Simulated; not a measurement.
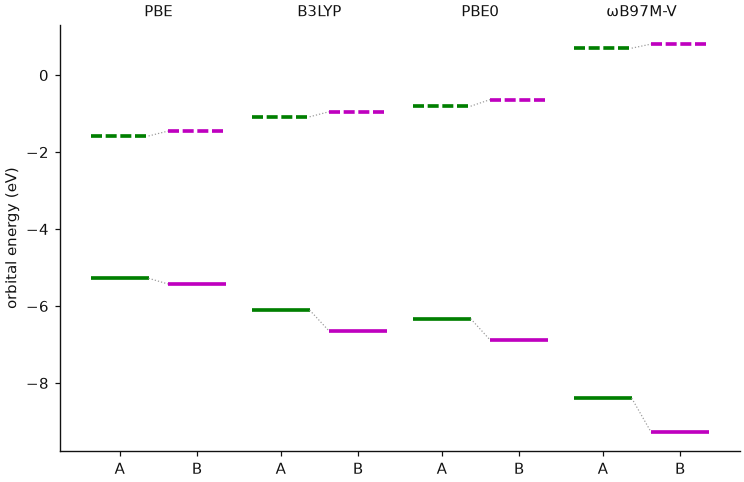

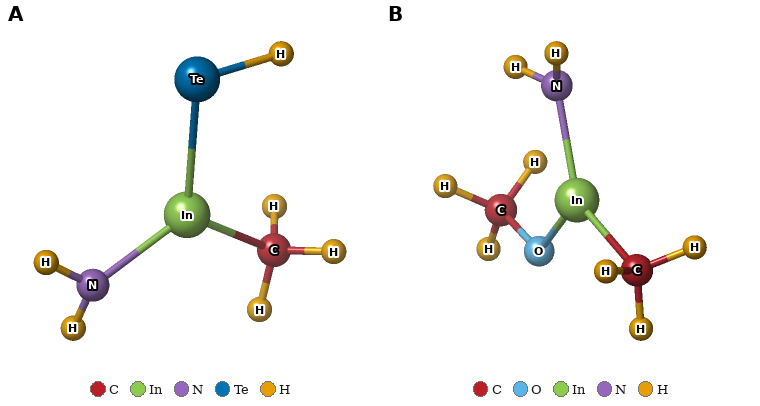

One change: A, CH₆InNTe (SMILES [CH3][In]([NH2])[TeH]), becomes B, C₂H₈InNO (SMILES C[O][In]([CH3])[NH2]). TeH on In is replaced by CH₃O (bound through O). HOMO (solid) and LUMO (dashed) computed in def2-TZVPP at PBE0-D4/def2-TZVP geometries, both minima by their frequencies, gas phase. Empty levels above zero depend strongly on the basis.

What does the change do to HOMO and LUMO?

PBE: the HOMO falls by 0.15 eV, the LUMO rises by 0.13 eV, and the separation goes from 3.70 to 3.97 eV. B3LYP: the HOMO falls by 0.54 eV, the LUMO rises by 0.13 eV, and the separation goes from 5.02 to 5.69 eV. PBE0: the HOMO falls by 0.55 eV, the LUMO rises by 0.17 eV, and the separation goes from 5.52 to 6.24 eV. ωB97M-V: the HOMO falls by 0.88 eV, the LUMO rises by 0.11 eV, and the separation goes from 9.09 to 10.08 eV.

Do the functionals agree on the effect?

They agree on the direction for both levels; the HOMO shift lies between −0.88 and −0.15 eV and the LUMO shift between 0.11 and 0.17 eV, while the separations themselves differ by up to 6.1 eV between functionals.

Known limits of this run: core potentials past krypton; spin-orbit coupling is left out, and with In and Te it can shift these values; one conformer of each flexible molecule.
